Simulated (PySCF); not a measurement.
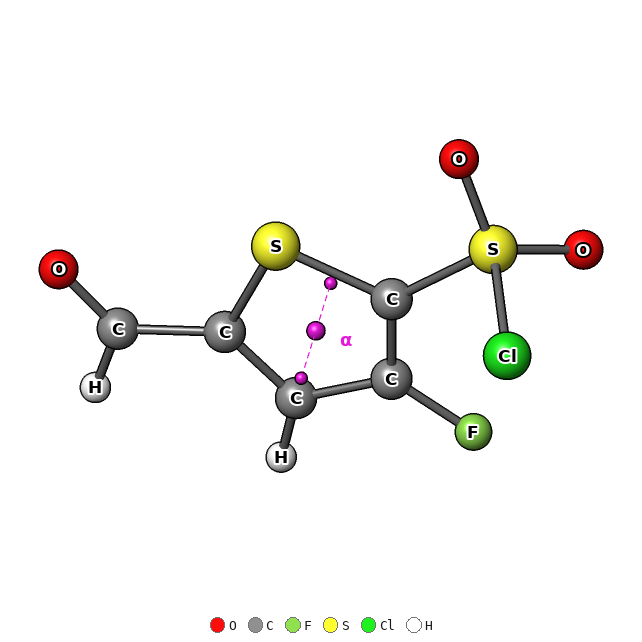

The small points mark where nucleus-independent chemical shifts (NICS) were computed: at the centre of each lettered ring and 1 Å above and below it. The computed structure is the end point of a GFN2-xTB optimisation. No frequency run is at hand to confirm it as a minimum. Level of theory: GIAO PBE0/pcSseg-1 NMR shielding, non-relativistic, gas phase (PySCF 2.14.0).

Give NICS(0), NICS(1) and the out-of-plane component NICS(1)zz for each ring (means of the two sides).

```tsv
ring	members	NICS(0)	NICS(1)	NICS(1)zz
α	C4S	−14.8	−10.9	−22.2
```

Values in ppm.

**What do the values say about the ring currents?**

Ring α: diatropic, as in an aromatic ring. NICS is one index among several.

Timing: the PBE0/pcSseg-1 NMR shielding run behind this (14 atoms in its input) took 70 s on one thread (processor not recorded).
